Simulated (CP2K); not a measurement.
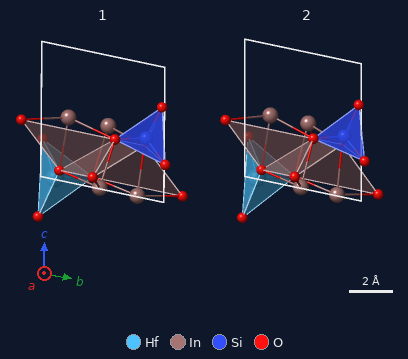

Two geometries of crystalline HfIn₄SiO₆ (a generated structure, set up in Cm), drawn at one scale. One is the start of a relaxation, the other its converged end. Style: polyhedral. Shown: the cell of the calculation, along the a axis.

Computed with CP2K, Kohn-Sham DFT of a periodic cell, RPBE, GTH-PBE with UZH-DZVP basis. Set-up: k-point mesh 4 × 4 × 4; occupations fermi-dirac; smearing width 0.05 eV; target pressure 0 GPa; optimiser BFGS; no spin polarisation.

### Which geometry has the lower energy?

Structure 1 is the relaxed one. The run lets cell and atoms move. After 27 geometry steps the energy has fallen by 12.8 meV per atom. The largest force component goes from 0.51 to 0.049 eV/Å. The largest move relative to the cell is that of an O atom, 0.15 Å roughly along [−1 −1 −1]. Largest moves by element: O 0.15 Å, Hf 0.09 Å, In 0.05 Å, Si 0.01 Å. Cell: a 6.446 → 6.702 Å (+4.0 %), b 6.446 → 6.704 Å (+4.0 %), c 6.494 → 6.386 Å (−1.7 %), β 96.8° → 96.6°, γ 119.8° → 118.2°. Volume +8.2 %. Near-neighbour distances that change, for instance: In–O 2.462 → 2.658 Å, In–O 2.416 → 2.552 Å, In–O 2.650 → 2.761 Å, In–O 2.406 → 2.516 Å. Bond angles that change, for instance: O–Hf–O 144.3° → 132.6°, Hf–O–Si 151.7° → 162.0°, In–O–In 106.0° → 99.7°. Within 0.06 Å the space group is Cm at the start and Cm at the end; at a tighter tolerance small leftover displacements or strains of the cell lower it.

Run time: the RPBE cell relaxation behind this (12 atoms in its input) needed 14 min of wall time on 6 MPI ranks of Arm Neoverse V2. Command: `OMP_NUM_THREADS=1 mpirun -n 6 cp2k.psmp -i hfin4sio6_vcrelax.inp -o hfin4sio6_vcrelax.out`. The host was shared with other jobs, which can slow a run.
